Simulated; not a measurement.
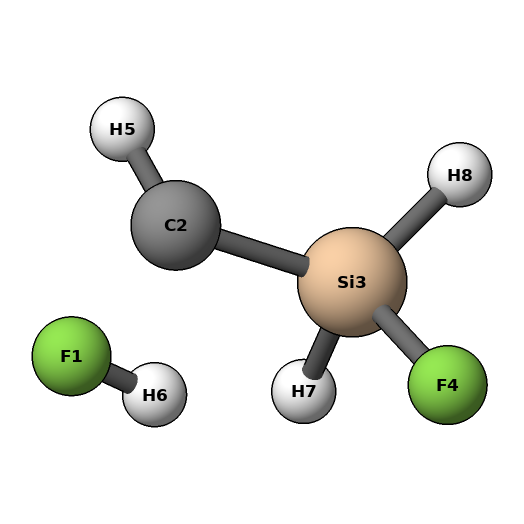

The questions are on Mulliken charges. The computed structure is the end point of a PBE-D4/def2-SVP optimisation. No frequency run is at hand to confirm it as a minimum. Method: RKS PBE-D4/def2-SVP.

Which atom carries the highest charge (most positive or least negative)?

Si3 (0.54 e).

And the lowest?

F4 (−0.29 e).

List the Mulliken charges.

```json
{"atom": "F1", "value (e)": "−0.10"}
{"atom": "C2", "value (e)": "−0.25"}
{"atom": "Si3", "value (e)": "0.54"}
{"atom": "F4", "value (e)": "−0.29"}
{"atom": "H5", "value (e)": "0.07"}
{"atom": "H6", "value (e)": "0.24"}
{"atom": "H7", "value (e)": "−0.15"}
{"atom": "H8", "value (e)": "−0.06"}
```

Mulliken values depend strongly on the basis set and can even reverse the polarity of a bond.

Run time: the run behind this (8 atoms in its input) took 44 s (wall time) on 2 threads of Arm Neoverse N1. The host was shared, and the program was a development build.
